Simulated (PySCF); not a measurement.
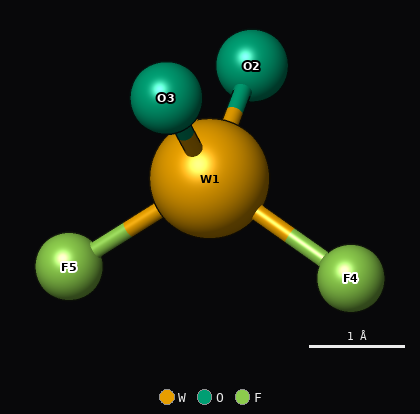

**Figure 1.** The input geometry (ball-and-stick view, seen at a tilt; atoms are numbered from 1 in the order of the input). Sticks mark near contacts. Bond lengths as drawn: F–W 1.86 Å and O–W 1.70 Å.

**Single-point calculation, with input and output: WO₂F₂**

The run: single-point calculation of WO₂F₂ (W(O)2(F)2). Method and program: RKS r2SCAN, W def2-SVP with ECP60, O def2-SVP, F def2-SVP; non-relativistic Hamiltonian with a scalar-relativistic core potential; density fitting (PySCF 2.14.0).

It belongs to a series of runs on one base structure; here: the relaxed geometry in its symmetry frame.

**The input**
```python
mol = gto.M(atom='''
W      0.00000     0.00000     0.01959
O      0.96115     0.96115     1.04784
O     -0.96115    -0.96115     1.04784
F      1.11177    -1.11177    -0.97700
F     -1.11177     1.11177    -0.97700''',
    basis={'W': 'def2-SVP', 'O': 'def2-SVP', 'F': 'def2-SVP'},
    ecp={'W': 'def2-SVP'},
    charge=0, spin=0)
mf = dft.RKS(mol, xc='R2SCAN')
mf.grids.atom_grid = (50, 194)  # f atoms: at least (60, 302), unpruned
mf = mf.density_fit()  # W def2-universal-JKFIT, O def2-universal-JKFIT, F def2-universal-JKFIT
mf.conv_tol = 1e-08; mf.max_cycle = 55
mf.kernel(dm0)
```

The script is an equivalent of the set-up of the self-consistent field. The run itself was carried out by a driver, which started from the orbitals of the step before it where there was one and computed the further properties.

Launched with:
```bash
OMP_NUM_THREADS=2 python <driver script>
```

**Output**
```
init E= -427.320069317573
  HOMO = -0.255778997683431  LUMO = -0.0572990017898527  gap/eV = 5.40092
cycle= 1 E= -416.450447814074  delta_E= 10.9  |g|= 1.92  |ddm|= 3.46
  HOMO = -0.266083579328988  LUMO = -0.10279156819049  gap/eV = 4.44340
cycle= 2 E= -415.693674276697  delta_E= 0.757  |g|= 2.74  |ddm|= 2.81
  HOMO = -0.306552740533078  LUMO = -0.148700363871516  gap/eV = 4.29538
cycle= 3 E= -417.017221186626  delta_E= -1.32  |g|= 0.425  |ddm|= 1.79
  HOMO = -0.34673426963364  LUMO = -0.103486260338871  gap/eV = 6.61912
cycle= 4 E= -416.933757903303  delta_E= 0.0835  |g|= 0.774  |ddm|= 0.853
  HOMO = -0.307348979152728  LUMO = -0.116352379237506  gap/eV = 5.19728
cycle= 5 E= -417.056818446921  delta_E= -0.123  |g|= 0.0429  |ddm|= 0.506
  HOMO = -0.31470369012899  LUMO = -0.125731219727995  gap/eV = 5.14220
cycle= 6 E= -417.057179397932  delta_E= -0.000361  |g|= 0.0194  |ddm|= 0.06
  HOMO = -0.312297291085027  LUMO = -0.123632155894635  gap/eV = 5.13384
cycle= 7 E= -417.057262777022  delta_E= -8.34e-05  |g|= 0.00298  |ddm|= 0.0184
  HOMO = -0.312450381307688  LUMO = -0.123660572885167  gap/eV = 5.13723
cycle= 8 E= -417.057264623972  delta_E= -1.85e-06  |g|= 0.00071  |ddm|= 0.00197
  HOMO = -0.312472491066771  LUMO = -0.123645374565883  gap/eV = 5.13825
cycle= 9 E= -417.057264724918  delta_E= -1.01e-07  |g|= 0.000124  |ddm|= 0.000444
  HOMO = -0.312478733716731  LUMO = -0.123643702649959  gap/eV = 5.13846
cycle= 10 E= -417.057264727994  delta_E= -3.08e-09  |g|= 1.23e-05  |ddm|= 8e-05
  HOMO = -0.312481691654501  LUMO = -0.123643539244525  gap/eV = 5.13855
```

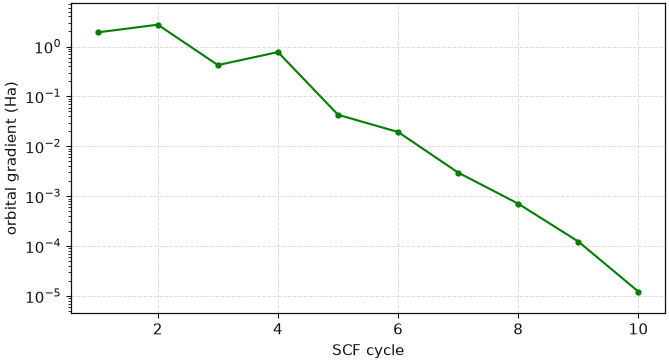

**Figure 2.** Convergence of the self-consistent field: orbital gradient against the SCF cycle. The residual falls almost steadily, with no more than small rises.

```
Extra cycle  E= -417.057264727671  delta_E= 3.23e-10  |g|= 4.23e-05  |ddm|= 3.73e-05
converged SCF energy = -417.057264727671
```

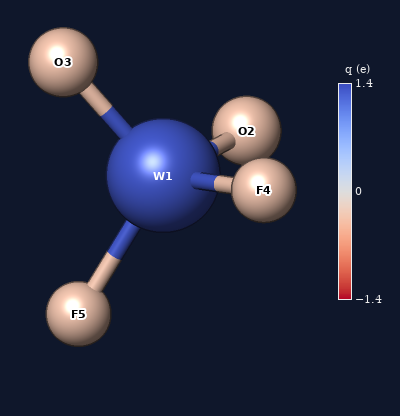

**Figure 3.** Mulliken charges, as the colour of each atom (ball-and-stick view, seen at a tilt; atoms are numbered from 1 in the order of the input). By element: W +1.32, O −0.34 and F −0.32 e.

**Results in brief**

- outcome: converged
- total energy: −417.057265 hartree
- HOMO: −8.50 eV
- LUMO: −3.36 eV
- dipole moment: 1.74 D
- hardware: 2 threads of Arm Neoverse V2, 24 GiB of memory available, shared host
- wall time: 2.1 s (CPU time 4.2 s)
- peak memory: 0.52 GiB
